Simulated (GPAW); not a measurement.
# SnAs: crystal density minus free atoms

SnAs, cubic, space group Fm3̄m (No. 225), with a = 5.795 Å. The map shows the electron density less that of free, spherical, neutral atoms set at the same places, in a plane through a Sn atom and its nearest As neighbour. It comes from a PBE density from GPAW (a 450 eV cutoff and 7 × 7 × 7 k-points). The geometry is the one relaxed with PBE. Red marks more electrons than in the free atoms, blue fewer; grey discs hide the 0.65 Å about each nucleus in or near the plane.

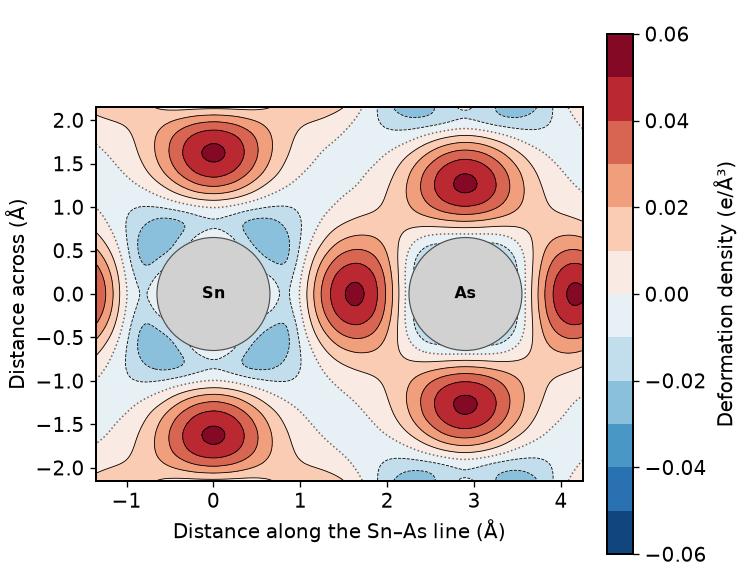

Sn and As are 2.90 Å apart, and the deformation density between them is highest about halfway, at 0.055 e/Å³. Summed over the region nearest to each atom, the charges are As −0.18 e and Sn +0.18 e (positive: electrons lost). Charges counted in this way are much smaller than oxidation numbers.

Unless a measurement is named, the values are calculated.

Cost of the run (GPAW, SCF and density, PBE, SnAs, 2 atoms, k-mesh 7×7×7, cutoff 450 eV): 4.6 s of wall time on 4 MPI ranks of Arm Neoverse V2, shared host.
